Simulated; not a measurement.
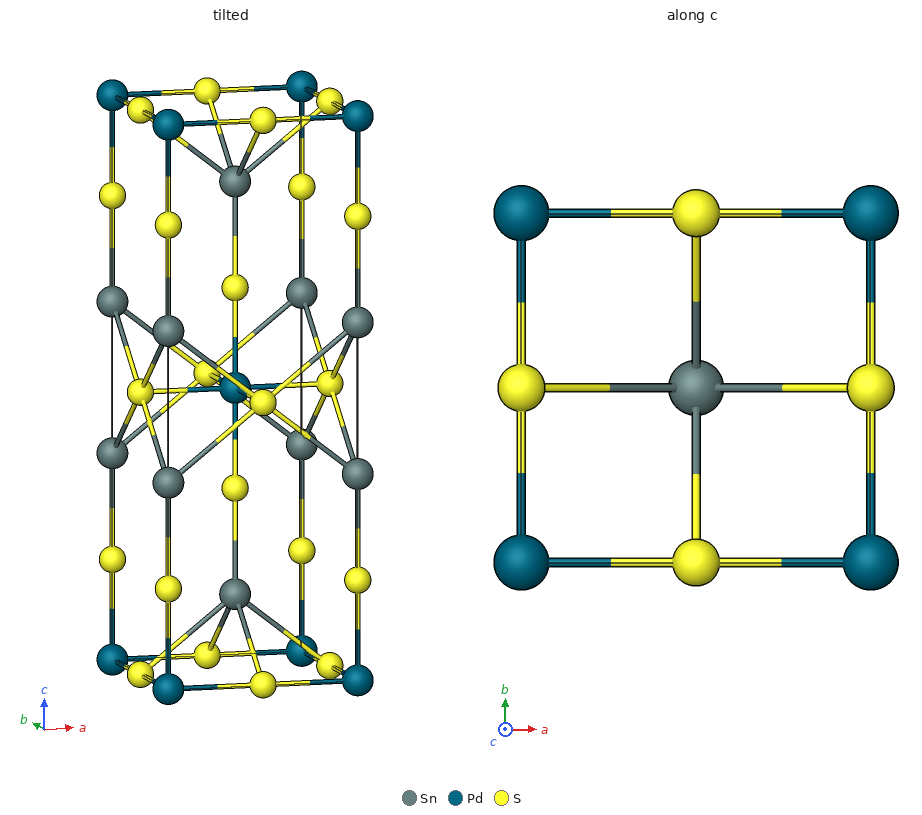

The crystal in a ball-and-stick representation, seen slightly off an axis and along the c axis. The edges of the conventional unit cell are marked. Cell: a = 4.74 Å, b = 4.74 Å, c = 13.72 Å, α = 90.00°, β = 90.00°, γ = 90.00°.

The structure was taken from a structure type filled with these elements by a generator (whether the compound takes this form wasn't checked). Earlier steps of the study may have refined or changed the cell and positions. The program was used for an electronic-structure calculation on it.

### Characterise what is shown.

The structure is one of Sn$_{2}$PdS$_{4}$. The lattice is body-centred tetragonal and the space group I4/mmm (No. 139). The cell has 14 atoms, namely 4 Sn, 2 Pd, 8 S. Each Sn has five S at about 2.6 to 3.0 Å. The coordination shell of Pd holds six S in an octahedral arrangement at about 2.4 Å. S takes two kinds of site: 4e with one Sn and one Pd in a linear arrangement (about 2.6 Å to Sn, 2.4 Å to Pd); 4c with four Sn and two Pd in a distorted octahedral arrangement (about 3.0 Å to Sn, 2.4 Å to Pd). The bonds build a three-dimensional framework.

Setup: unnamed code, DFT PBE, scalar-relativistic, plane waves, PAW; 420 eV cutoff, k-points about 0.16 Å⁻¹ apart, Gaussian smearing of 0.1 eV, no spin polarisation.

### Does it come out as a metal, or with a gap?

A metal: bands cross the Fermi level.

### How are the electrons shared out in a Bader analysis?

Sn +1.16 e; Pd +0.44 e; S -0.75 to -0.62 e.

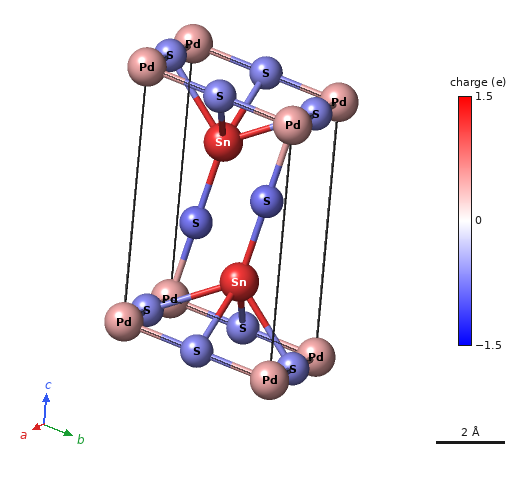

The atoms coloured by those charges. The run's cell of 7 atoms is drawn in a reduced setting, so axes and origin can differ from the first picture.

### Is this an equilibrium geometry for the method given?

Yes. The largest force is 0.01 eV/Å. The pressure is 0.0 GPa, close to zero.

Time and hardware: the PBE single point behind this (7 atoms in its input) needed 3.4 min on one thread of Arm Neoverse V2, with a peak memory of 1.5 GiB. Launch command: `dft run input.yaml --threads 1 --pin off --max-ram 2560MiB --backend cpu --events-out ev --progress --plain --runs-dir out`. The host was shared with other jobs. The program was a development build.
